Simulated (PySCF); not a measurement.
**Excited-state calculation, with input and output: C₁₀H₅NO₅W**

C₁₀H₅NO₅W (W(py)(CO)5), computed with TDDFT CAM-B3LYP/def2-SVPD, vertical, gas phase, core orbitals frozen in the response (PySCF 2.14.0).

The geometry comes from this level: PBE0-D3(BJ)/def2-SVP. It belongs to a series of runs on one base structure; here: one ligand: CO to py.

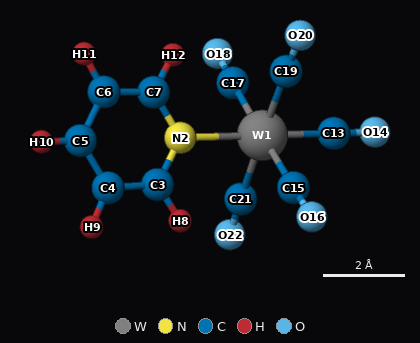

The structure as given in the input (ball-and-stick view, seen at a tilt; atoms are numbered from 1 in the order of the input). Sticks mark near contacts.

### Input
```
{"job": {"kind": "uv", "xc": "CAM-B3LYP", "basis": "def2-SVPD", "ip": false, "nstates": 10}, "charge": 0, "multiplicity": 1}
W     -0.015981     0.003669    -1.694905
N     -0.003461    -0.004548     0.602567
C      0.773574    -0.857929     1.287938
C      0.812333    -0.896501     2.675793
C      0.013170    -0.014503     3.397848
C     -0.794490     0.872256     2.691251
C     -0.772541     0.844104     1.302874
H      1.388194    -1.535672     0.691684
H      1.465447    -1.614082     3.174924
H      0.019468    -0.018267     4.490044
H     -1.441699     1.586094     3.203351
H     -1.394426     1.525875     0.718949
C     -0.025905     0.010448    -3.693938
O     -0.032090     0.014809    -4.846122
C      2.043450     0.019712    -1.726213
O      3.189390     0.026771    -1.770201
C     -2.075182    -0.009620    -1.711916
O     -3.221429    -0.012038    -1.748824
C     -0.030003     2.061970    -1.724471
O     -0.049800     3.208030    -1.768970
C     -0.010189    -2.054751    -1.731210
O     -0.001849    -3.200855    -1.777443
```

The first line tells a small driver script what to run in PySCF; the rest is the geometry in Å.

Run on 2 CPU threads, shared host.

Launch command:
```bash
OMP_NUM_THREADS=2 python <driver script> task.json out
```

### Output
```
coarse grid: 104120 points
cycle   1  E = -880.8242165036  dE = -1.003e+01  |g| = 1.233e+00  |ddm| = 2.259e+01
cycle   2  E = -880.4700998099  dE =  3.541e-01  |g| = 1.740e+00  |ddm| = 6.650e+00
cycle   3  E = -881.1640177508  dE = -6.939e-01  |g| = 2.840e-01  |ddm| = 4.435e+00
cycle   4  E = -881.1734327620  dE = -9.415e-03  |g| = 1.968e-01  |ddm| = 7.020e-01
cycle   5  E = -881.1808670254  dE = -7.434e-03  |g| = 5.112e-02  |ddm| = 3.616e-01
cycle   6  E = -881.1814057013  dE = -5.387e-04  |g| = 1.351e-02  |ddm| = 1.110e-01
cycle   7  E = -881.1814517914  dE = -4.609e-05  |g| = 3.348e-03  |ddm| = 5.255e-02
cycle   8  E = -881.1814545440  dE = -2.753e-06  |g| = 1.397e-03  |ddm| = 1.432e-02
final grid: 221568 points
cycle   9  E = -881.1813423676  dE =  1.435e-08  |g| = 1.994e-03  |ddm| = 2.629e-02
cycle  10  E = -881.1813411921  dE =  1.176e-06  |g| = 3.100e-03  |ddm| = 9.239e-03
cycle  11  E = -881.1813432047  dE = -2.013e-06  |g| = 5.760e-04  |ddm| = 5.089e-03
cycle  12  E = -881.1813432765  dE = -7.173e-08  |g| = 9.943e-05  |ddm| = 9.455e-04
cycle  13  E = -881.1813432802  dE = -3.719e-09  |g| = 6.529e-05  |ddm| = 2.801e-04
cycle  14  E = -881.1813432829  dE = -2.687e-09  |g| = 1.570e-05  |ddm| = 2.894e-04
cycle  15  E = -881.1813432831  dE = -2.769e-10  |g| = 8.455e-06  |ddm| = 9.904e-05
```

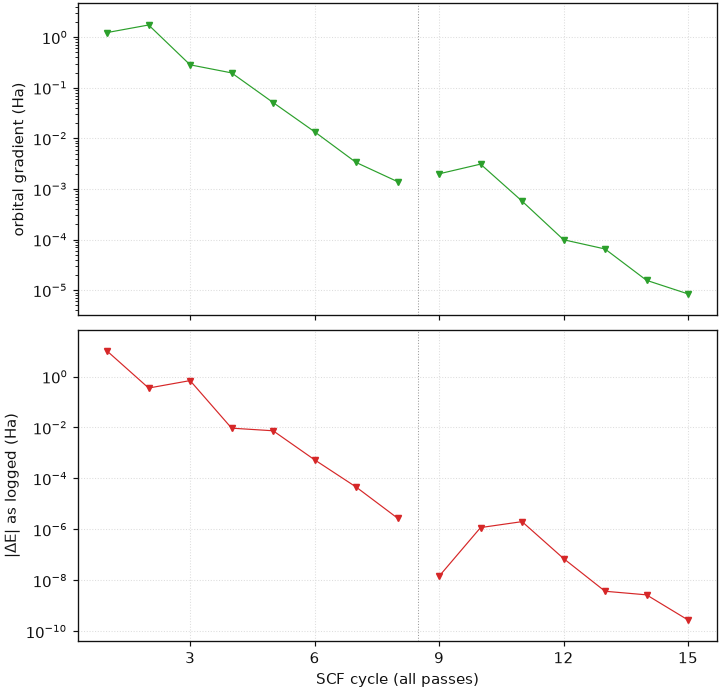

Convergence of the self-consistent field: orbital gradient and size of the energy change against the SCF cycle. The dotted line marks the change from a coarse to the final integration grid. The first 8 cycles use a coarse grid, the final grid takes over at cycle 9, and the field converges after 15 cycles in all.

```
converged SCF energy = -881.1813432831

Static polarisability (au): isotropic 196.803, principal 173.404 199.943 217.060

Singlet excitations
state   eV       nm        f      main configurations
  1   3.0467    406.9   0.01516   H->L+1 0.86, H-2->L+4 0.12
  2   3.1060    399.2   0.01353   H-1->L+1 0.85, H-2->L+3 0.14
  3   3.1444    394.3   0.00123   H-2->L+1 0.85
  4   3.2911    376.7   0.00009   H->L+3 0.40, H-1->L+4 0.37, H-1->L 0.20
  5   3.3889    365.9   0.01936   H->L+4 0.39, H-1->L+3 0.25, H->L 0.22
  6   3.5241    351.8   0.00000   H->L+3 0.47, H-1->L 0.46
  7   3.6447    340.2   0.08066   H-1->L+3 0.59, H->L 0.34
  8   3.7688    329.0   0.04366   H->L+4 0.47, H->L 0.38, H-1->L+3 0.09
  9   3.7795    328.0   0.00148   H->L+2 0.51, H->L+5 0.24, H-2->L+3 0.18
 10   3.8151    325.0   0.00059   H-1->L+2 0.27, H-1->L+5 0.19, H-2->L 0.15

Triplet excitations (Tamm-Dancoff, eV): 2.5759 2.6245 3.0010 3.1505
```

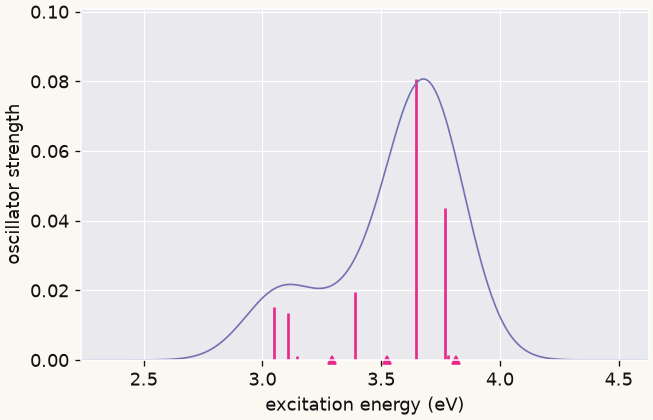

Computed excitations as sticks (degenerate states added up, dark ones marked on the axis), with a Gaussian envelope of 0.35 eV full width at half maximum, scaled to the tallest. Of the 10 states the lowest lies at 3.05 eV (f = 0.015); the strongest line is at 3.64 eV, or 340 nm (f = 0.081).

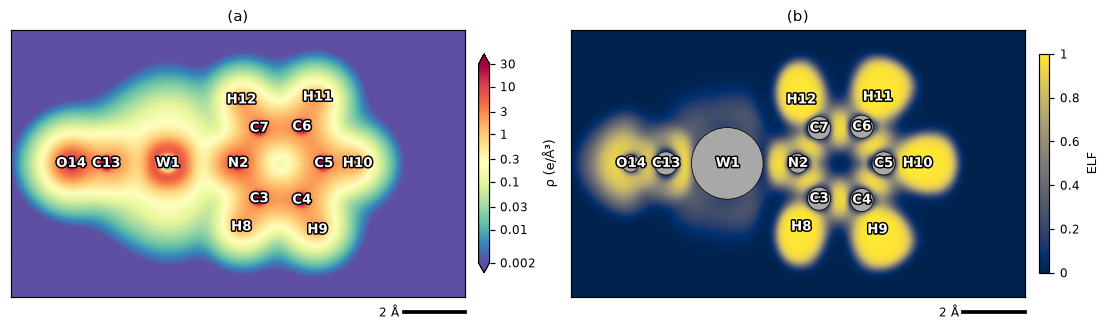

(a) total electron density; (b) ELF on the plane of atoms C3, N2 and C7. Grey discs, where drawn, cover atomic cores. Atoms in the plane: W, N, C, H and O. C–O (1.15 Å): ρ is about 3.8 e/Å³ halfway; the ELF peaks at about 0.85 between the atoms (a double or triple bond). C–W (2.00 Å): ρ at the midpoint is about 0.85 e/Å³; the ELF peaks at about 0.95 in the valence shell of C, 0.6 Å from its nucleus, and is about 0.20 at the midpoint. W–N (2.30 Å): ρ at the midpoint is about 0.41 e/Å³; the ELF peaks at about 0.95 in the valence shell of N, 0.6 Å from its nucleus, and is about 0.10 at the midpoint.

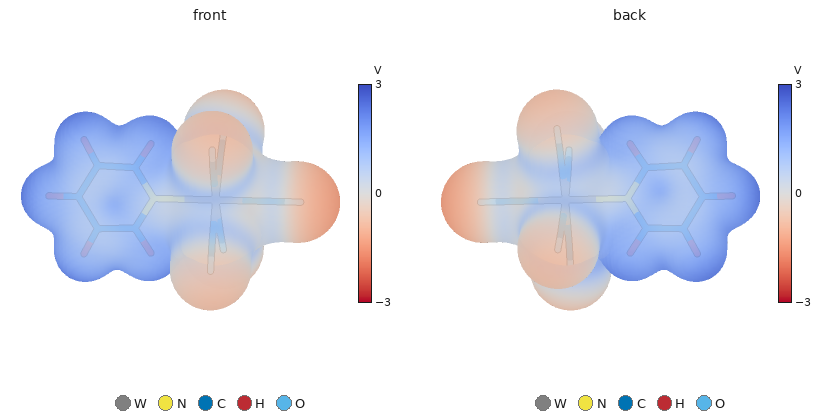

The molecular electrostatic potential painted on the density surface at 0.004 e/bohr³, seen at a tilt and from behind; red is negative and blue positive. Its dipole moment is 8.26 D.

### Key numbers

| quantity | value |
| --- | --- |
| outcome | converged |
| total energy | −881.181343 hartree |
| HOMO | −7.08 eV |
| LUMO | −1.15 eV |
| dipole moment | 8.26 D |
| mean polarisability | 196.80 a.u. |
| lowest singlet excitation | 3.05 eV |
| wall time | 2.9 min (CPU time 6.4 min) |
| peak memory | 4.1 GiB |

### Notes

Spin–orbit coupling is left out, which matters for the heavy atoms.

Hardware used: 2 threads of Intel Xeon 6975P-C. The machine was shared with other jobs.
